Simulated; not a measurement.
## λ, α²F and ρ(T) of ScAlSi in the AlB2 type

How good a conductor is ScAlSi in the AlB2 type when only phonons scatter, and how much computing does the answer need?

Program: an electronic-structure code. Level of theory: DFT PBE, scalar-relativistic, plane waves, PAW; PAW set soft_1. Results are calculated unless marked as measured.

The structure was built from a prototype and need not be the compound's stable phase.

## 1. The structure

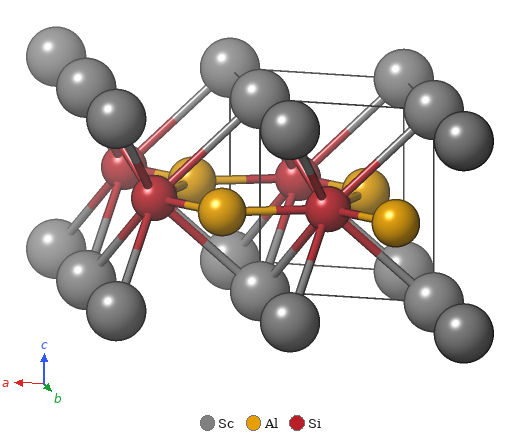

Start, viewed from a free direction; scandium grey, aluminium orange, silicon red. 2×2×1 cells are drawn. Bonds to atoms that aren't drawn are left out. Some periodic images of atoms are drawn too.

As a file:

```cif
data_structure
_symmetry_space_group_name_H-M 'P 1'
_symmetry_Int_Tables_number 1
_cell_length_a 4.0773
_cell_length_b 4.0773
_cell_length_c 4.2812
_cell_angle_alpha 90.000
_cell_angle_beta 90.000
_cell_angle_gamma 120.000
_cell_volume 61.64
loop_
_atom_site_label
_atom_site_type_symbol
_atom_site_fract_x
_atom_site_fract_y
_atom_site_fract_z
_atom_site_occupancy
Sc1 Sc 0.00000 0.00000 0.00000 1
Al2 Al 0.33333 0.66667 0.50000 1
Si3 Si 0.66667 0.33333 0.50000 1
```

## 2. Relaxation

The structure is brought to rest under this functional.

input.yaml reads:

```yaml
crystal:
  lattice:
    - [4.07734, 0.0, 0.0]
    - [-2.03867, 3.53108, 0.0]
    - [0.0, 0.0, 4.28121]
  atoms:
    - { symbol: Sc, position: [0.0, 0.0, 0.0] }
    - { symbol: Al, position: [0.33333333, 0.66666667, 0.5] }
    - { symbol: Si, position: [0.66666667, 0.33333333, 0.5] }
kpoints:
  mp_grid: { grid: [9, 9, 8] }
hamiltonian:
  xc: pbe
  pseudopotentials: { kind: paw, paw: { folder: soft_1 } }
scf:
  occupations: { method: gaussian, width: 0.1 }
output:
  forces: true
  stress: true
  eigenvalues: true
relax:
  adjacent_minimum: "off"
  f_tol: 0.005
  max_steps: 80
  cell: { stress_tol: 0.05 }
```

Launch:

```bash
dft run input.yaml --threads 4 --pin off --max-ram 12288MiB --backend cpu --events-out ev --progress --plain --runs-dir out
```

Numbers of over 12 decimals in the logs are rounded to 6 here.

The log of the run:

```text
Engine: dft, aarch64-unknown-linux-gnu
Pseudopotentials: kind: paw
Pseudopotential: Sc, paw, valence charge 11, recommended cutoff 420 eV (normal), soft_1/Sc.paw
Pseudopotential: Al, paw, valence charge 3, recommended cutoff 420 eV (normal), soft_1/Al.paw
Pseudopotential: Si, paw, valence charge 4, recommended cutoff 420 eV (normal), soft_1/Si.paw
Functional definition: PBE
  parameter kappa = 0.804
  parameter beta = 0.066725
  exchange = pbe_x(kappa = kappa, mu = beta*pi^2/3)
  correlation = pbe_c(beta = beta)
Crystal: 3 atoms, lattice volume = 61.638 Å³
Basis set: ecut = 420 eV, 1203 PW (Γ), exchange–correlation on 60×60×60 points (8 copies of the dense FFT grid, shifted against one another)
Bands: 13, of which v1, the nominal top of the filled ones, is band 9 counted from 1 (8 counted from 0)
Symmetry: 12 space group operations
Space group: P-6m2 (ITA 187), of the structure as read, at distance tolerance 4.0e-5 Å
k-points: 60 of 648 (time reversal used)
Non-local potential: Sc, projectors of the file, l = 0: 3, l = 1: 2, l = 2: 3, l = 3: 1
Non-local potential: Al, projectors of the file, l = 0: 2, l = 1: 2, l = 2: 1
Non-local potential: Si, projectors of the file, l = 0: 2, l = 1: 2, l = 2: 1
PAW form: soft (Blöchl's): semilocal exchange-correlation on the pseudo side does not see the compensation charge
PAW one-centre angular grid: Sc, 590 points (default); XC on 64 Gauss nodes
PAW one-centre angular grid: Al, 110 points (default); XC on 64 Gauss nodes
PAW one-centre angular grid: Si, 110 points (default); XC on 64 Gauss nodes
Initial density: superposition of atomic densities (chi_scale 0.1, normalization cell, long waves kept (reshape's long-wave potential 0.00 eV rms))
Initial wavefunctions: pseudopotential atomic-orbital guess
Functional: x = pbe(κ = 0.804, μ = 0.219515), c = pbe(β = 0.066725)
SCF iter   1: F=—  HF=-3310.221923 eV  |F-HF|=—  |Δ(HF+E_count)|=         —  Δρ=2.73e-2  dr2=6.45e-1  ethr=3.10e-3  ⟨swp⟩=5.2  Hψ=4625  notcnv=0
preconditioner: auto → none  [metal: Δε(μ)=0.020 eV  Ē_g=5.979 eV  σ=0.100 eV  W_gap=0.11  n_scr=8 (ndim 8)  ℏωp=15.0 eV  f_vac=0.000  D(μ)=0.93/eV (n_scr^D=2)  sad-step TF]
SCF iter   2: F=—  HF=-3310.107479 eV  |F-HF|=—  |Δ(HF+E_count)|=   1.14e-1  Δρ=1.52e-2  dr2=1.44e-1  ethr=3.10e-3  ⟨swp⟩=2.0  Hψ=1487  notcnv=0
SCF iter   3: F=—  HF=-3310.075539 eV  |F-HF|=—  |Δ(HF+E_count)|=   3.19e-2  Δρ=3.40e-3  dr2=8.71e-3  ethr=8.00e-4  ⟨swp⟩=2.9  Hψ=1290  notcnv=0
SCF iter   4: F=—  HF=-3310.074308 eV  |F-HF|=—  |Δ(HF+E_count)|=   1.23e-3  Δρ=6.38e-4  dr2=2.92e-4  ethr=4.84e-5  ⟨swp⟩=3.0  Hψ=1540  notcnv=0
SCF iter   5: F=—  HF=-3310.074293 eV  |F-HF|=—  |Δ(HF+E_count)|=   1.47e-5  Δρ=1.27e-4  dr2=1.07e-5  ethr=1.62e-6  ⟨swp⟩=2.1  Hψ=1118  notcnv=0
SCF iter   6: F=—  HF=-3310.074274 eV  |F-HF|=—  |Δ(HF+E_count)|=   1.91e-5  Δρ=1.52e-5  dr2=1.65e-7  ethr=5.94e-8  ⟨swp⟩=2.0  Hψ=1060  notcnv=0
SCF iter   7: F=-3310.074274 eV  HF=-3310.074274 eV  |F-HF|=3.37e-10  |Δ(HF+E_count)|=   6.81e-9  Δρ=2.15e-6  dr2=1.84e-9  ethr=5.56e-10  ⟨swp⟩=5.0  Hψ=3512  notcnv=0
SCF 1 converged in 7 iterations: F = -3310.074274 eV  dr2 = 1.84e-9
  greatest PAW one-centre occupation: 0.998 electrons in one spin orbital (limit 2), on the Sc atom at site 0 (counted from 0), in its partial waves of l = 0
relax step   1: F+E_penalty+E_count = -3310.07427435 eV  Δ(F+E_penalty+E_count) = +0.000e0 eV  max|allowed force component| = 1.195e-17 eV/Å  Δτ_max = 0.0000 Å  P = -4.933 GPa  Ω = 61.638 Å³  (7 SCF iters, dr2 threshold 1.00e-7 eV, accepted)
Crystal: 3 atoms, lattice volume = 58.637 Å³
Basis set: ecut = 420 eV, 1177 PW (Γ), exchange–correlation on 60×60×60 points (8 copies of the dense FFT grid, shifted against one another)
Initial density: handed on by an earlier stage of this run
Initial wavefunctions: those handed on with the density
iter 1 solved again at ethr=4.10e-5 eV; its pass at ethr=3.10e-3 eV (dr2=7.38e-3 eV) is discarded
SCF iter   1: F=—  HF=-3310.286830 eV  |F-HF|=—  |Δ(HF+E_count)|=         —  Δρ=2.58e-3  dr2=7.52e-3  ethr=4.10e-5  ⟨swp⟩=1.0  Hψ=5507  notcnv=0
preconditioner: auto → none  [insulator: Δε(μ)=0.163 eV  Ē_g=5.804 eV  σ=0.100 eV  W_gap=0.70  n_scr=8 (ndim 8)  ℏωp=15.3 eV  f_vac=0.000  D(μ)=0.63/eV (n_scr^D=0)  ε∞_Penn≈8.0]
SCF iter   2: F=—  HF=-3310.284720 eV  |F-HF|=—  |Δ(HF+E_count)|=   2.11e-3  Δρ=8.13e-4  dr2=3.33e-4  ethr=4.10e-5  ⟨swp⟩=2.1  Hψ=961  notcnv=0
SCF iter   3: F=—  HF=-3310.284645 eV  |F-HF|=—  |Δ(HF+E_count)|=   7.50e-5  Δρ=2.31e-4  dr2=1.53e-5  ethr=1.85e-6  ⟨swp⟩=2.3  Hψ=1145  notcnv=0
SCF iter   4: F=—  HF=-3310.284661 eV  |F-HF|=—  |Δ(HF+E_count)|=   1.52e-5  Δρ=6.11e-5  dr2=1.01e-6  ethr=8.53e-8  ⟨swp⟩=2.7  Hψ=1070  notcnv=0
iter 5 did not close the SCF: its close was put off for the readings that it lacked (scf_convergence_deferred on its scf_iter line)
SCF iter   5: F=-3310.284661 eV  HF=-3310.284661 eV  |F-HF|=7.17e-9  |Δ(HF+E_count)|=   5.38e-7  Δρ=4.21e-6  dr2=1.57e-8  ethr=5.64e-9  ⟨swp⟩=2.1  Hψ=1020  notcnv=0
SCF iter   6: F=-3310.284661 eV  HF=-3310.284661 eV  |F-HF|=1.04e-10  |Δ(HF+E_count)|=   1.07e-9  Δρ=1.19e-6  dr2=4.90e-10  ethr=8.72e-11  ⟨swp⟩=1.9  Hψ=2266  notcnv=0
SCF 2 converged in 6 iterations: F = -3310.284661 eV  dr2 = 4.90e-10
relax step   2: F+E_penalty+E_count = -3310.28466112 eV  Δ(F+E_penalty+E_count) = -2.104e-1 eV  max|allowed force component| = 4.163e-17 eV/Å  Δτ_max = 0.0000 Å  P = -3.322 GPa  Ω = 58.637 Å³  energy of the carried Pulay correction = +2.183e-4 eV  (6 SCF iters, dr2 threshold 3.00e-7 eV, accepted)
Crystal: 3 atoms, lattice volume = 55.793 Å³
Basis set: ecut = 420 eV, 1117 PW (Γ), exchange–correlation on 60×60×60 points (8 copies of the dense FFT grid, shifted against one another)
iter 1 solved again at ethr=6.48e-5 eV; its pass at ethr=3.10e-3 eV (dr2=1.17e-2 eV) is discarded
SCF iter   1: F=—  HF=-3310.432382 eV  |F-HF|=—  |Δ(HF+E_count)|=         —  Δρ=3.16e-3  dr2=1.18e-2  ethr=6.48e-5  ⟨swp⟩=1.0  Hψ=5521  notcnv=0
preconditioner: auto → none  [metal: Δε(μ)=0.071 eV  Ē_g=5.992 eV  σ=0.100 eV  W_gap=0.38  n_scr=8 (ndim 8)  ℏωp=15.7 eV  f_vac=0.000  D(μ)=0.91/eV (n_scr^D=2)]
SCF iter   2: F=—  HF=-3310.429052 eV  |F-HF|=—  |Δ(HF+E_count)|=   3.33e-3  Δρ=8.54e-4  dr2=4.11e-4  ethr=6.48e-5  ⟨swp⟩=2.2  Hψ=967  notcnv=0
SCF iter   3: F=—  HF=-3310.428960 eV  |F-HF|=—  |Δ(HF+E_count)|=   9.26e-5  Δρ=2.37e-4  dr2=1.55e-5  ethr=2.28e-6  ⟨swp⟩=2.2  Hψ=1098  notcnv=0
SCF iter   4: F=—  HF=-3310.428971 eV  |F-HF|=—  |Δ(HF+E_count)|=   1.13e-5  Δρ=5.71e-5  dr2=8.65e-7  ethr=8.62e-8  ⟨swp⟩=2.7  Hψ=1073  notcnv=0
iter 5 did not close the SCF: its close was put off for the readings that it lacked (scf_convergence_deferred on its scf_iter line)
SCF iter   5: F=-3310.428972 eV  HF=-3310.428972 eV  |F-HF|=6.98e-9  |Δ(HF+E_count)|=   5.27e-7  Δρ=5.02e-6  dr2=1.89e-8  ethr=4.81e-9  ⟨swp⟩=2.3  Hψ=1076  notcnv=0
SCF iter   6: F=-3310.428972 eV  HF=-3310.428972 eV  |F-HF|=1.23e-11  |Δ(HF+E_count)|=  5.91e-11  Δρ=1.14e-6  dr2=4.72e-10  ethr=1.05e-10  ⟨swp⟩=2.0  Hψ=2290  notcnv=0
the search or the solves at the SCF's close seem to have found levels that the self-consistency loop had missed (the run counts 1). By its estimate they hold under 1e-12 electrons; where the run keeps them, the occupations were computed again with them
SCF 3 converged in 6 iterations: F = -3310.428972 eV  dr2 = 4.72e-10
relax step   3: F+E_penalty+E_count = -3310.42897171 eV  Δ(F+E_penalty+E_count) = -1.443e-1 eV  max|allowed force component| = 8.404e-17 eV/Å  Δτ_max = 0.0000 Å  P = -1.309 GPa  Ω = 55.793 Å³  energy of the carried Pulay correction = +4.354e-4 eV  (6 SCF iters, dr2 threshold 3.00e-7 eV, accepted)
[...]
relax step   4: F+E_penalty+E_count = -3310.48926063 eV  Δ(F+E_penalty+E_count) = -6.029e-2 eV  max|allowed force component| = 6.515e-17 eV/Å  Δτ_max = 0.0000 Å  P = +0.396 GPa  Ω = 53.481 Å³  energy of the carried Pulay correction = +6.213e-4 eV  (6 SCF iters, dr2 threshold 3.00e-7 eV, accepted)
[...]
relax step   5: F+E_penalty+E_count = -3310.48962727 eV  Δ(F+E_penalty+E_count) = -3.666e-4 eV  max|allowed force component| = 4.934e-17 eV/Å  Δτ_max = 0.0000 Å  P = +0.047 GPa  Ω = 53.629 Å³  energy of the carried Pulay correction = +6.099e-4 eV  (6 SCF iters, dr2 threshold 3.00e-7 eV, accepted)
[...]
relax step   6: F+E_penalty+E_count = -3310.48962922 eV  Δ(F+E_penalty+E_count) = -1.951e-6 eV  max|allowed force component| = 5.320e-17 eV/Å  Δτ_max = 0.0000 Å  P = -0.002 GPa  Ω = 53.656 Å³  energy of the carried Pulay correction = +6.078e-4 eV  (7 SCF iters, dr2 threshold 8.82e-9 eV, accepted)
Basis set: ecut = 420 eV, 1021 PW (Γ), exchange–correlation on 60×60×50 points (8 copies of the dense FFT grid, shifted against one another)
Initial wavefunctions: pseudopotential atomic-orbital guess (no wavefunctions were taken with the density)
iter 1 solved again at ethr=2.34e-8 eV; its pass at ethr=3.10e-3 eV (dr2=4.21e-6 eV) is discarded
SCF iter   1: F=—  HF=-3310.489353 eV  |F-HF|=—  |Δ(HF+E_count)|=         —  Δρ=4.74e-5  dr2=1.11e-7  ethr=2.34e-8  ⟨swp⟩=3.3  Hψ=7059  notcnv=0
SCF iter   2: F=—  HF=-3310.489358 eV  |F-HF|=—  |Δ(HF+E_count)|=   4.85e-6  Δρ=2.38e-5  dr2=2.87e-8  ethr=6.16e-10  ⟨swp⟩=2.0  Hψ=1214  notcnv=0
SCF iter   3: F=—  HF=-3310.489359 eV  |F-HF|=—  |Δ(HF+E_count)|=   3.18e-7  Δρ=1.26e-6  dr2=9.68e-10  ethr=1.59e-10  ⟨swp⟩=2.1  Hψ=1246  notcnv=0
SCF iter   4: F=—  HF=-3310.489359 eV  |F-HF|=—  |Δ(HF+E_count)|=  9.00e-11  Δρ=4.34e-7  dr2=3.60e-11  ethr=5.38e-12  ⟨swp⟩=2.0  Hψ=1058  notcnv=0
iter 5 did not close the SCF: its close was put off for the readings that it lacked (scf_convergence_deferred on its scf_iter line)
SCF iter   5: F=-3310.489359 eV  HF=-3310.489359 eV  |F-HF|=0.00e0  |Δ(HF+E_count)|=  6.91e-11  Δρ=7.49e-8  dr2=2.77e-12  ethr=1.00e-12  ⟨swp⟩=1.0  Hψ=780  notcnv=0
SCF iter   6: F=-3310.489359 eV  HF=-3310.489359 eV  |F-HF|=9.09e-13  |Δ(HF+E_count)|=  1.82e-12  Δρ=2.28e-8  dr2=3.02e-13  ethr=1.00e-12  ⟨swp⟩=3.3  Hψ=2848  notcnv=0
SCF 7 converged in 6 iterations: F = -3310.489359 eV  dr2 = 3.02e-13
relax step   7: F+E_penalty+E_count = -3310.48935855 eV  Δ(F+E_penalty+E_count) = +2.707e-4 eV  max|allowed force component| = 4.703e-17 eV/Å  Δτ_max = 0.0000 Å  P = -0.005 GPa  Ω = 53.656 Å³  stress off target by 1.34e-2 GPa  SCF on the basis re-selected at this cell (its energy is not comparable with the rows above)  (6 SCF iters)
basis re-selected at this cell: Δ(F+E_penalty+E_count) = +2.707e-4 eV, ΔP = -0.003 GPa vs the last step (what re-selecting the basis moved, of the pressure what is left beyond the Pulay correction that the steps carried, after the strain that the cell walked since its last selection, with what the two solves' SCF thresholds leave and, on support functions, any second-order correction that the steps lacked; it is no measure of the basis error at this ecutwfc). The dense FFT grid was sized anew with the basis: this SCF ran on 30×30×25 points, the steps before it on 30×30×30, so part of this shift can come from that change (see relax.cell in the input reference). [rest of the remark cut]
SCF converged after 6 iterations
Free energy (F): -3310.489359 eV
Harris-Foulkes:  -3310.489359 eV  (|F-HF|=9.09e-13)
Internal energy: -3310.485367 eV  (E = F + TS)
E sigma→0 (E₀):  -3310.487363 eV
Entropy (-TS):   -0.003992 eV (-1.331 meV/atom)
Fermi energy:    9.627289 eV
--- Per-component energies (eV) ---
  E_band       = -139.646764
  E_kinetic    = 273.191874
  E_local      = -945.158379  (includes V_loc(G=0)·N_el)
  E_nonlocal   = 175.574792
  E_hartree    = 359.751944
  E_xc         = -181.191562
  E_vxc        = -184.073583  (∫ρ·V_xc dr)
  E_paw        = -1972.261408  (= ΣΔE_a)
  E_vpaw       = -178.685458  (= ΣTr[D̂ρ^β])
  E_aug_tail   = 0.000085  (compensation charges beyond the density's cutoff)
  E_ewald      = -1020.392712
  E_smearing   = -0.003992  (= −TS)
  E_closure    = -0.000000  (closes the sum)
  Σ components = -3310.489359   (vs F -3310.489359, Δ=0.00e0)
--- Forces (eV/Å), atoms counted from 1 ---
  atom   1  Sc     0.00000000    -0.00000000     0.00000000
  atom   2  Al     0.00000000    -0.00000000     0.00000000
  atom   3  Si    -0.00000000    -0.00000000     0.00000000
  max |Σ_I F_I| component: 4.86e-17 eV/Å
--- Stress (GPa, compression-positive) ---
       -0.000788       0.000000       0.000000
        0.000000      -0.000788       0.000000
        0.000000       0.000000      -0.013450
  P = ⅓ Tr σ = -0.0050 GPa (-0.050 kbar)
--- Band table (eV; the first three rows and the last of 60) ---
  k-point 0: bands = [... 5 lower, 7.0685, 7.0685, 8.8167, 9.2150, 10.0115, 11.0225, 11.0225, 11.4585]
  k-point 1: bands = [... 5 lower, 7.1930, 7.1930, 7.4638, 10.0006, 10.2370, 10.2370, 10.3408, 12.3234]
  k-point 2: bands = [... 5 lower, 5.8429, 7.5444, 7.5444, 9.5312, 9.5312, 10.6320, 11.1314, 11.7708]
  k-point 59: bands = [... 5 lower, 3.4037, 5.4638, 6.4607, 7.3372, 10.5314, 11.7649, 12.3268, 12.3804]
--- Relaxed structure (6 steps of the walk, 6 accepted, 1 SCFs on fresh bases) ---
  F+E_penalty+E_count = -3310.48935855 eV   max|allowed force component| = 4.703e-17 eV/Å   (the final SCF, on the basis selected at the relaxed cell)
  cell:  # Å, volume = 53.6562 Å³
    - [4.118753, 0.0, 0.0]
    - [-2.059376, 3.566945, 0.0]
    - [0.0, 0.0, 3.652230]
  atoms:
    - { symbol: Sc, position: [0, 0, 0.0] }
    - { symbol: Al, position: [0.333333, 0.666667, 0.5] }
    - { symbol: Si, position: [0.666667, 0.333333, 0.5] }
```

It took 12 s on 4 threads of Arm Neoverse V1, shared host; peak memory 0.42 GiB.

The steps of the relaxation:

| step | energy less that of the first step (eV) | largest force component (eV/Å) | pressure (GPa) | volume (Å³) |
| --- | --- | --- | --- | --- |
| 1 | 0.0000 | 0.0000 | -4.93 | 61.64 |
| 2 | -0.2104 | 0.0000 | -3.32 | 58.64 |
| 3 | -0.3547 | 0.0000 | -1.31 | 55.79 |
| 4 | -0.4150 | 0.0000 | 0.40 | 53.48 |
| 5 | -0.4154 | 0.0000 | 0.05 | 53.63 |
| 6 | -0.4154 | 0.0000 | 0.00 | 53.66 |
| 7* | -0.4151 | 0.0000 | -0.01 | 53.66 |

Relaxation steps marked * repeat the geometry before them on a plane-wave basis chosen anew for their cell, so energy and pressure can jump there.

The run keeps the 12 symmetry operations that it works with, so distortions that break them were not tested.

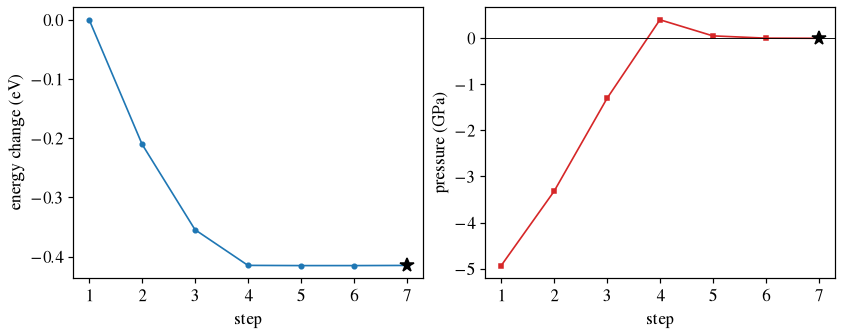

Energy and pressure along the relaxation. Stars mark steps on a basis chosen anew.

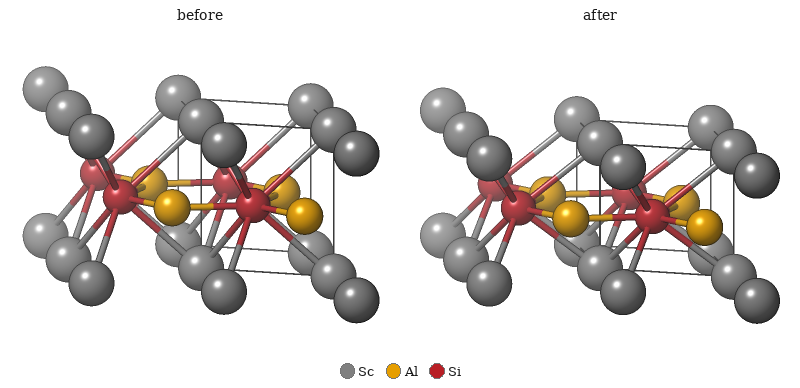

Before and after, at one scale. Bonds to atoms that aren't drawn are left out.

| cell as run | before | after | change |
| --- | --- | --- | --- |
| a (Å) | 4.077 | 4.119 | +1.0 % |
| b (Å) | 4.077 | 4.119 | +1.0 % |
| c (Å) | 4.281 | 3.652 | -14.7 % |
| volume (Å³/atom) | 20.55 | 17.89 | -12.9 % |

The relaxed structure:

```xyz
3
Lattice="4.1188 0.0000 0.0000 -2.0594 3.5669 0.0000 0.0000 0.0000 3.6522" Properties=species:S:1:pos:R:3 pbc="T T T"
Sc    0.0000    0.0000    0.0000
Al    0.0000    2.3780    1.8261
Si    2.0594    1.1890    1.8261
```

This step gave:

- pressure: -0.005009 GPa
- volume per atom: 17.89 Å³/atom
- metallic on mesh: yes
- gap on the k-mesh: 0 eV

The largest force is now zero by symmetry and the largest stress component 0.013 GPa.

## 3. Relaxation

The cell moved far, so the relaxation is started again from the new cell to confirm it.

input.yaml, the sections that differ from step 2:

```yaml
crystal:
  lattice:
    - [4.1187529769, 0.0, 0.0]
    - [-2.0593764885, 3.5669447099, 0.0]
    - [0.0, 0.0, 3.6522295144]
  atoms:
    - { symbol: Sc, position: [0.0, 0.0, 0.0] }
    - { symbol: Al, position: [0.3333333333, 0.6666666667, 0.5] }
    - { symbol: Si, position: [0.6666666667, 0.3333333333, 0.5] }
# kpoints, hamiltonian, scf, output, relax: as in step 2
```

The log of the run:

```text
[the first part of the log is left out]
  E_vxc        = -184.073583  (∫ρ·V_xc dr)
  E_paw        = -1972.261410  (= ΣΔE_a)
  E_vpaw       = -178.685460  (= ΣTr[D̂ρ^β])
  E_aug_tail   = 0.000085  (compensation charges beyond the density's cutoff)
  E_ewald      = -1020.392712
  E_smearing   = -0.003992  (= −TS)
  E_closure    = 0.000000  (closes the sum)
  Σ components = -3310.489359   (vs F -3310.489359, Δ=0.00e0)
[...]
--- Stress (GPa, compression-positive) ---
       -0.000787      -0.000000       0.000000
       -0.000000      -0.000787       0.000000
        0.000000       0.000000      -0.013451
  P = ⅓ Tr σ = -0.0050 GPa (-0.050 kbar)
--- Band table (eV; the first three rows and the last of 60) ---
[...]
--- Relaxed structure (1 steps of the walk, 1 accepted, 1 SCFs on fresh bases) ---
[...]
cell:  # Å, volume = 53.6562 Å³
    - [4.118753, 2.886736659154032e-11, 0.0]
    - [-2.059376, 3.566945, 0.0]
    - [0.0, 0.0, 3.6522295144]
  atoms:
    - { symbol: Sc, position: [0.0, 0.0, 0.0] }
    - { symbol: Al, position: [0.333333, 0.666667, 0.5] }
    - { symbol: Si, position: [0.666667, 0.333333, 0.5] }
```

Wall time 3.4 s (4 threads); peak memory 0.4 GiB; 12 s of CPU time.

Little changed from the start: no atom moved by 0.005 Å and no cell edge by 0.1 %.

The largest force is now zero by symmetry and the largest stress component 0.013 GPa.

## 4. Tight relaxation

No force is left; the cell is relaxed once more with another smearing and tight thresholds.

input.yaml, as its differences from that of step 3:

```diff
@@ -15,3 +15,3 @@
 scf:
-  occupations: { method: gaussian, width: 0.1 }
+  occupations: { method: methfessel_paxton, width: 0.2 }
 output:
@@ -22,4 +22,4 @@
   adjacent_minimum: "off"
-  f_tol: 0.005
-  max_steps: 80
-  cell: { stress_tol: 0.05 }
+  f_tol: 0.001
+  max_steps: 60
+  cell: { stress_tol: 0.01 }
```

The log of the run:

```text
[the first part of the log is left out]
  E_vxc        = -184.082843  (∫ρ·V_xc dr)
  E_paw        = -1972.263085  (= ΣΔE_a)
  E_vpaw       = -178.687168  (= ΣTr[D̂ρ^β])
  E_aug_tail   = 0.000085  (compensation charges beyond the density's cutoff)
  E_ewald      = -1020.524986
  E_smearing   = 0.000454  (= −TS)
  E_closure    = 0.000000  (closes the sum)
  Σ components = -3310.487784   (vs F -3310.487784, Δ=0.00e0)
[...]
--- Stress (GPa, compression-positive) ---
        0.001453       0.000000       0.000000
        0.000000       0.001453       0.000000
        0.000000       0.000000      -0.000296
  P = ⅓ Tr σ = 0.0009 GPa (0.009 kbar)
--- Band table (eV; the first three rows and the last of 60) ---
[...]
--- Relaxed structure (3 steps of the walk, 3 accepted, 1 SCFs on fresh bases) ---
[...]
cell:  # Å, volume = 53.6349 Å³
    - [4.118443, 2.886519465763638e-11, 0.0]
    - [-2.059222, 3.566676, 0.0]
    - [0.0, 0.0, 3.651330]
  atoms:
    - { symbol: Sc, position: [0, 0, 0.0] }
    - { symbol: Al, position: [0.333333, 0.666667, 0.5] }
    - { symbol: Si, position: [0.666667, 0.333333, 0.5] }
```

Elapsed: 5.7 s, on 4 threads; peak memory 0.41 GiB; 21 s of CPU time.

Little changed from the start: no atom moved by 0.005 Å and no cell edge by 0.1 %.

Numbers from this step:

- pressure: 8.70e-4 GPa
- volume per atom: 17.88 Å³/atom

The largest force is now zero by symmetry and the largest stress component 0.0015 GPa, small enough for phonons.

(Part 1 of 3 ends here.)

[Logs are printed without paths, hosts, clocks, repeated set-up lines and the standing remarks that a program may print on its own settings, such as how far it seeks lower states.]

[Hosts, paths, dates, database ids (printed as entryN), source tags and the programs' standing remarks are cut or masked in the printed files.]
